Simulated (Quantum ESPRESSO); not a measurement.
## Ca3Mg2BeSi3: fields calculation (part 1 of 2)

Ca3Mg2BeSi3 (P-62m, 9 atoms in the cell), computed with Kohn-Sham DFT of a periodic cell, PW91, PseudoDojo 0.4.1 SR PBE standard, no spin polarisation (Quantum ESPRESSO 7.5).

The structure was made by swapping elements on the sites of another compound; it need not be a known phase.

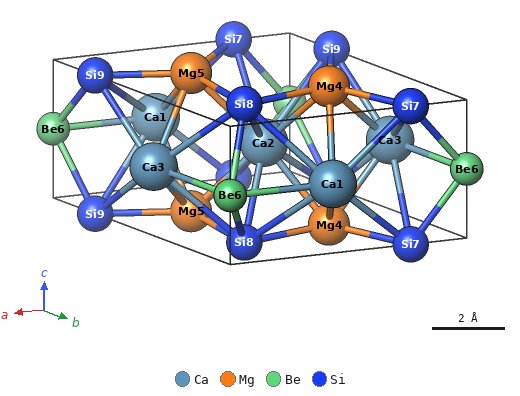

Figure 1. The structure as given in the input (ball-and-stick view of the cell of the calculation, seen at an oblique angle; atoms are numbered from 1 in the order of the input). An atom can appear more than once, as a periodic image.

Summary

```tsv
quantity	value
outcome	converged
space group (tolerance 0.01 Å)	P-62m (189)
electrons treated	66
free energy	−7122.3668 eV
Fermi energy	8.638 eV
gap on the k-point mesh	none (metallic)
pressure	6.74 GPa
largest force (length of the vector)	0.896 eV/Å
hardware	1 thread of Intel Xeon @ 2.50GHz (Skylake/Cascade Lake), 16 GiB of memory available, shared host
wall time	5.6 min
peak memory	0.42 GiB
```

Further notes kept with the run: potentials made for another functional. Points of doubt noted for this run: potentials made for another functional. The cell is under a pressure of 6.7 GPa at this level, so it is not at its equilibrium volume.

Input file
```
&CONTROL
  calculation = 'scf'
  prefix = 'pwscf'
  outdir = './tmp'
  pseudo_dir = './pseudo'
  tprnfor = .true.
  tstress = .true.
  disk_io = 'low'
/
&SYSTEM
  ibrav = 0
  nat = 9
  ntyp = 4
  ecutwfc = 88
  nbnd = 44
  input_dft = 'pw91'
  occupations = 'smearing'
  smearing = 'fd'
  degauss = 0.00367493
/
&ELECTRONS
  conv_thr = 1.8d-09
  electron_maxstep = 120
  mixing_beta = 0.5
/
ATOMIC_SPECIES
Ca    40.0780 Ca.upf
Mg    24.3050 Mg.upf
Be     9.0122 Be.upf
Si    28.0850 Si.upf
CELL_PARAMETERS angstrom
   6.8573051100    0.0000000000    0.0000000000
  -3.4286525500    5.9386004200    0.0000000000
   0.0000000000    0.0000000000    4.1860765800
ATOMIC_POSITIONS crystal
Ca     0.5669999700    0.0000000000    0.5000000000
Ca     0.4330000300    0.4330000300    0.5000000000
Ca     0.0000000000    0.5669999700    0.5000000000
Mg     0.3333333300    0.6666666700    0.0000000000
Mg     0.6666666700    0.3333333300    0.0000000000
Be     0.0000000000    0.0000000000    0.5000000000
Si     0.2370000000    0.0000000000    0.0000000000
Si     0.7630000000    0.7630000000    0.0000000000
Si     0.0000000000    0.2370000000    0.0000000000
K_POINTS automatic
5 5 7 0 0 0
```

File pp_density.in
```
&INPUTPP
  prefix = 'pwscf'
  outdir = './tmp'
  filplot = 'density.dat'
  plot_num = 0
/
&PLOT
  nfile = 1
  filepp(1) = 'density.dat'
  iflag = 3
  output_format = 6
  fileout = 'density.cube'
/
```

File pp_potential.in
```
&INPUTPP
  prefix = 'pwscf'
  outdir = './tmp'
  filplot = 'potential.dat'
  plot_num = 11
/
&PLOT
  nfile = 1
  filepp(1) = 'potential.dat'
  iflag = 3
  output_format = 6
  fileout = 'potential.cube'
/
```

File pp_elf.in
```
&INPUTPP
  prefix = 'pwscf'
  outdir = './tmp'
  filplot = 'elf.dat'
  plot_num = 8
/
&PLOT
  nfile = 1
  filepp(1) = 'elf.dat'
  iflag = 3
  output_format = 6
  fileout = 'elf.cube'
/
```

File pp_potential_ks.in
```
&INPUTPP
  prefix = 'pwscf'
  outdir = './tmp'
  filplot = 'potential_ks.dat'
  plot_num = 1
/
&PLOT
  nfile = 1
  filepp(1) = 'potential_ks.dat'
  iflag = 3
  output_format = 6
  fileout = 'potential_ks.cube'
/
```

Run as:
```bash
OMP_NUM_THREADS=1 pw.x -in pw.in > pw.out
OMP_NUM_THREADS=1 pp.x -in pp_density.in > pp_density.out
OMP_NUM_THREADS=1 pp.x -in pp_potential.in > pp_potential.out
OMP_NUM_THREADS=1 pp.x -in pp_elf.in > pp_elf.out
OMP_NUM_THREADS=1 pp.x -in pp_potential_ks.in > pp_potential_ks.out
```

Output
```
This program is part of the open-source Quantum ESPRESSO suite
     for quantum simulation of materials; please cite
         "P. Giannozzi et al., J. Phys.:Condens. Matter 21 395502 (2009);
         "P. Giannozzi et al., J. Phys.:Condens. Matter 29 465901 (2017);
         "P. Giannozzi et al., J. Chem. Phys. 152 154105 (2020);
          URL
     in publications or presentations arising from this work. More details at

     IMPORTANT: XC functional enforced from input :
     Exchange-correlation= PW91
                           (   1   4   2   2   0   0   0)
     Any further DFT definition will be discarded
     Please, verify this is what you really want

     Message from routine setup:
     using ibrav=0 with symmetry is DISCOURAGED, use correct ibrav instead

     G-vector sticks info
     --------------------
     sticks:   dense  smooth     PW     G-vecs:    dense   smooth      PW
     Sum        4069    4069   1123               128279   128279   18355

     Using Slab Decomposition

     bravais-lattice index     =            0
     lattice parameter (alat)  =      12.9584  a.u.
     unit-cell volume          =    1150.3801 (a.u.)^3
     number of atoms/cell      =            9
     number of atomic types    =            4
     number of electrons       =        66.00
     number of Kohn-Sham states=           44
     kinetic-energy cutoff     =      88.0000  Ry
     charge density cutoff     =     352.0000  Ry
     scf convergence threshold =      1.8E-09
     mixing beta               =       0.5000
     number of iterations used =            8  plain     mixing
     Exchange-correlation= PW91
                           (   1   4   2   2   0   0   0)

     celldm(1)=  12.958429  celldm(2)=   0.000000  celldm(3)=   0.000000
     celldm(4)=   0.000000  celldm(5)=   0.000000  celldm(6)=   0.000000

     crystal axes: (cart. coord. in units of alat)
               a(1) = (   1.000000   0.000000   0.000000 )
               a(2) = (  -0.500000   0.866025   0.000000 )
               a(3) = (   0.000000   0.000000   0.610455 )

     reciprocal axes: (cart. coord. in units 2 pi/alat)
               b(1) = (  1.000000  0.577350 -0.000000 )
               b(2) = (  0.000000  1.154701  0.000000 )
               b(3) = (  0.000000 -0.000000  1.638122 )

     PseudoPot. # 1 for Ca read from file:
     Ca.upf
     Pseudo is Norm-conserving + core correction, Zval = 10.0
     Generated using ONCVPSP code by D. R. Hamann
     Using radial grid of 1766 points,  6 beta functions with:
                l(1) =   0
                l(2) =   0
                l(3) =   1
                l(4) =   1
                l(5) =   2
                l(6) =   2

     PseudoPot. # 2 for Mg read from file:
     Mg.upf
     Pseudo is Norm-conserving, Zval = 10.0
     Generated using ONCVPSP code by D. R. Hamann
     Using radial grid of 1510 points,  4 beta functions with:
                l(1) =   0
                l(2) =   0
                l(3) =   1
                l(4) =   1

     PseudoPot. # 3 for Be read from file:
     Be.upf
     Pseudo is Norm-conserving, Zval =  4.0
     Generated using ONCVPSP code by D. R. Hamann
     Using radial grid of 1358 points,  4 beta functions with:
                l(1) =   0
                l(2) =   0
                l(3) =   1
                l(4) =   1

     PseudoPot. # 4 for Si read from file:
     Si.upf
     Pseudo is Norm-conserving + core correction, Zval =  4.0
     Generated using ONCVPSP code by D. R. Hamann
     Using radial grid of 1510 points,  6 beta functions with:
                l(1) =   0
                l(2) =   0
                l(3) =   1
                l(4) =   1
                l(5) =   2
                l(6) =   2

     atomic species   valence    mass     pseudopotential
     Ca               10.00    40.07800     Ca( 1.00)
     Mg               10.00    24.30500     Mg( 1.00)
     Be                4.00     9.01220     Be( 1.00)
     Si                4.00    28.08500     Si( 1.00)

     12 Sym. Ops. (no inversion) found

   Cartesian axes

     site n.     atom                  positions (alat units)
         1        Ca     tau(   1) = (   0.5670000   0.0000000   0.3052275  )
         2        Ca     tau(   2) = (   0.2165000   0.3749890   0.3052275  )
         3        Ca     tau(   3) = (  -0.2835000   0.4910364   0.3052275  )
         4        Mg     tau(   4) = (  -0.0000000   0.5773503   0.0000000  )
         5        Mg     tau(   5) = (   0.5000000   0.2886751   0.0000000  )
         6        Be     tau(   6) = (   0.0000000   0.0000000   0.3052275  )
         7        Si     tau(   7) = (   0.2370000   0.0000000   0.0000000  )
         8        Si     tau(   8) = (   0.3815000   0.6607774   0.0000000  )
         9        Si     tau(   9) = (  -0.1185000   0.2052480   0.0000000  )

     number of k points=    20  Fermi-Dirac smearing, width (Ry)=  0.0037
                       cart. coord. in units 2pi/alat
        k(    1) = (   0.0000000   0.0000000   0.0000000), wk =   0.0114286
        k(    2) = (   0.0000000   0.0000000   0.2340175), wk =   0.0228571
        k(    3) = (   0.0000000   0.0000000   0.4680349), wk =   0.0228571
        k(    4) = (   0.0000000   0.0000000   0.7020524), wk =   0.0228571
        k(    5) = (   0.0000000   0.2309401   0.0000000), wk =   0.0685714
        k(    6) = (   0.0000000   0.2309401   0.2340175), wk =   0.1371429
        k(    7) = (   0.0000000   0.2309401   0.4680349), wk =   0.1371429
        k(    8) = (   0.0000000   0.2309401   0.7020524), wk =   0.1371429
        k(    9) = (   0.0000000   0.4618802   0.0000000), wk =   0.0685714
        k(   10) = (   0.0000000   0.4618802   0.2340175), wk =   0.1371429
        k(   11) = (   0.0000000   0.4618802   0.4680349), wk =   0.1371429
        k(   12) = (   0.0000000   0.4618802   0.7020524), wk =   0.1371429
        k(   13) = (   0.2000000   0.3464102   0.0000000), wk =   0.0685714
        k(   14) = (   0.2000000   0.3464102   0.2340175), wk =   0.1371429
        k(   15) = (   0.2000000   0.3464102   0.4680349), wk =   0.1371429
        k(   16) = (   0.2000000   0.3464102   0.7020524), wk =   0.1371429
        k(   17) = (   0.2000000   0.5773503   0.0000000), wk =   0.0685714
        k(   18) = (   0.2000000   0.5773503   0.2340175), wk =   0.1371429
        k(   19) = (   0.2000000   0.5773503   0.4680349), wk =   0.1371429
        k(   20) = (   0.2000000   0.5773503   0.7020524), wk =   0.1371429

     Dense  grid:   128279 G-vectors     FFT dimensions: (  80,  80,  48)

     Initial potential from superposition of free atoms

     starting charge      65.9816, renormalised to      66.0000
     Starting wfcs are   39 randomized atomic wfcs +    5 random wfcs

     Self-consistent Calculation

     iteration #  1     ecut=    88.00 Ry     beta= 0.50
     Davidson diagonalization with overlap
     ethr =  1.00E-02,  avg # of iterations =  9.1

     Threshold (ethr) on eigenvalues was too large:
     Diagonalizing with lowered threshold

     Davidson diagonalization with overlap
     c_bands:  1 eigenvalues not converged
     c_bands:  1 eigenvalues not converged
     ethr =  1.02E-04,  avg # of iterations = 12.3

     total energy              =    -523.47140385 Ry
     estimated scf accuracy    <       0.07483463 Ry

     iteration #  2     ecut=    88.00 Ry     beta= 0.50
     Davidson diagonalization with overlap
     ethr =  1.13E-04,  avg # of iterations =  2.2

     total energy              =    -523.47382823 Ry
     estimated scf accuracy    <       0.04281487 Ry

     iteration #  3     ecut=    88.00 Ry     beta= 0.50
     Davidson diagonalization with overlap
     ethr =  6.49E-05,  avg # of iterations =  2.0

     total energy              =    -523.48301899 Ry
     estimated scf accuracy    <       0.01195868 Ry

     iteration #  4     ecut=    88.00 Ry     beta= 0.50
     Davidson diagonalization with overlap
     ethr =  1.81E-05,  avg # of iterations =  4.8

     total energy              =    -523.48419512 Ry
     estimated scf accuracy    <       0.00047714 Ry

     iteration #  5     ecut=    88.00 Ry     beta= 0.50
     Davidson diagonalization with overlap
     c_bands:  1 eigenvalues not converged
     c_bands:  1 eigenvalues not converged
     c_bands:  1 eigenvalues not converged
     ethr =  7.23E-07,  avg # of iterations = 10.7

     total energy              =    -523.48427960 Ry
     estimated scf accuracy    <       0.00010952 Ry

     iteration #  6     ecut=    88.00 Ry     beta= 0.50
     Davidson diagonalization with overlap
     ethr =  1.66E-07,  avg # of iterations =  2.1

     total energy              =    -523.48430150 Ry
     estimated scf accuracy    <       0.00000283 Ry

     iteration #  7     ecut=    88.00 Ry     beta= 0.50
     Davidson diagonalization with overlap
     ethr =  4.29E-09,  avg # of iterations =  5.2

     total energy              =    -523.48430180 Ry
     estimated scf accuracy    <       0.00000214 Ry

     iteration #  8     ecut=    88.00 Ry     beta= 0.50
     Davidson diagonalization with overlap
     ethr =  3.25E-09,  avg # of iterations =  2.0

     total energy              =    -523.48430207 Ry
     estimated scf accuracy    <       0.00000003 Ry

     iteration #  9     ecut=    88.00 Ry     beta= 0.50
     Davidson diagonalization with overlap
     ethr =  5.21E-11,  avg # of iterations =  5.4

     total energy              =    -523.48430210 Ry
     estimated scf accuracy    <       0.00000003 Ry

     iteration # 10     ecut=    88.00 Ry     beta= 0.50
     Davidson diagonalization with overlap
     ethr =  4.23E-11,  avg # of iterations =  1.2

     total energy              =    -523.48430209 Ry
     estimated scf accuracy    <          8.8E-09 Ry

     iteration # 11     ecut=    88.00 Ry     beta= 0.50
     Davidson diagonalization with overlap
     ethr =  1.33E-11,  avg # of iterations =  3.2

     End of self-consistent calculation

          k = 0.0000 0.0000 0.0000 ( 16133 PWs)   bands (ev):

   -92.8532 -66.9902 -66.9902 -33.8445 -33.8442 -33.8222 -33.8222 -33.8201
   -33.8201 -32.0816 -32.0498 -32.0498 -13.3477 -13.2206 -13.2009 -13.2009
   -13.1781 -13.1781 -13.0478 -13.0246 -13.0246  -1.4921   1.6074   1.6074
     3.2592   4.7952   4.7952   5.6814   6.3996   7.9063   8.4109   8.4109
     8.9439   9.1872   9.1872   9.3654  10.2395  10.2395  10.7061  11.4729
    11.7309  12.0124  12.0124  12.5756

          k = 0.0000 0.0000 0.2340 ( 16085 PWs)   bands (ev):

   -92.8532 -66.9902 -66.9902 -33.8451 -33.8444 -33.8220 -33.8220 -33.8201
   -33.8201 -32.0804 -32.0496 -32.0496 -13.3451 -13.2340 -13.1992 -13.1992
   -13.1877 -13.1877 -13.0467 -13.0239 -13.0239  -1.3733   1.6631   1.6631
     3.3866   4.9554   4.9554   5.3331   5.6361   7.7165   7.7165   8.1647
     9.2616   9.5710   9.6220   9.6220  10.3593  10.3593  10.7966  11.7445
    11.7889  11.7889  11.9893  12.1886

          k = 0.0000 0.0000 0.4680 ( 16044 PWs)   bands (ev):

   -92.8532 -66.9902 -66.9901 -33.8465 -33.8447 -33.8215 -33.8215 -33.8200
   -33.8200 -32.0780 -32.0493 -32.0493 -13.3393 -13.2639 -13.2093 -13.2093
   -13.1953 -13.1953 -13.0442 -13.0223 -13.0223  -1.0670   1.7995   1.7995
     3.7104   4.0217   5.3736   5.3736   5.5337   6.8386   6.8386   7.5634
     9.0886   9.9696   9.9696  10.2363  10.2363  10.9145  11.1432  11.2255
    11.2255  11.7521  11.7521  12.2390

          k = 0.0000 0.0000 0.7021 ( 16008 PWs)   bands (ev):

   -92.8532 -66.9902 -66.9901 -33.8475 -33.8450 -33.8211 -33.8211 -33.8200
   -33.8200 -32.0760 -32.0491 -32.0491 -13.3346 -13.2876 -13.2264 -13.2264
   -13.1922 -13.1922 -13.0423 -13.0211 -13.0211  -0.7596   1.9231   1.9231
     3.1644   4.0772   5.4515   5.8085   5.8085   6.3043   6.3043   6.9822
     8.9880   9.4693   9.4693  10.2338  10.2338  11.3566  11.3566  11.5019
    11.5019  11.5029  11.6571  12.2971

          k = 0.0000 0.2309 0.0000 ( 16051 PWs)   bands (ev):

   -92.8532 -66.9902 -66.9902 -33.8445 -33.8442 -33.8223 -33.8221 -33.8202
   -33.8200 -32.0789 -32.0525 -32.0498 -13.3303 -13.2170 -13.2004 -13.1817
   -13.1816 -13.1781 -13.0727 -13.0370 -13.0261  -1.3896   1.2181   1.4963
     3.5759   4.5884   5.2318   6.3393   6.3666   7.7281   8.1944   8.3928
     8.4899   8.7560   9.4021   9.5929  10.0491  10.4997  10.7855  11.1282
    11.4742  11.9752  12.2135  12.3482

          k = 0.0000 0.2309 0.2340 ( 16032 PWs)   bands (ev):

   -92.8532 -66.9902 -66.9902 -33.8451 -33.8444 -33.8220 -33.8219 -33.8202
   -33.8200 -32.0779 -32.0522 -32.0497 -13.3279 -13.2301 -13.1987 -13.1915
   -13.1878 -13.1801 -13.0715 -13.0362 -13.0253  -1.2792   1.3024   1.5630
     3.7031   4.6827   5.3363   5.3862   6.3790   7.5225   7.6774   7.7962
     9.0646   9.1907   9.3726   9.8283  10.2226  10.4676  11.0211  11.2534
    11.4721  11.7957  12.0022  12.3896

          k = 0.0000 0.2309 0.4680 ( 16043 PWs)   bands (ev):
```
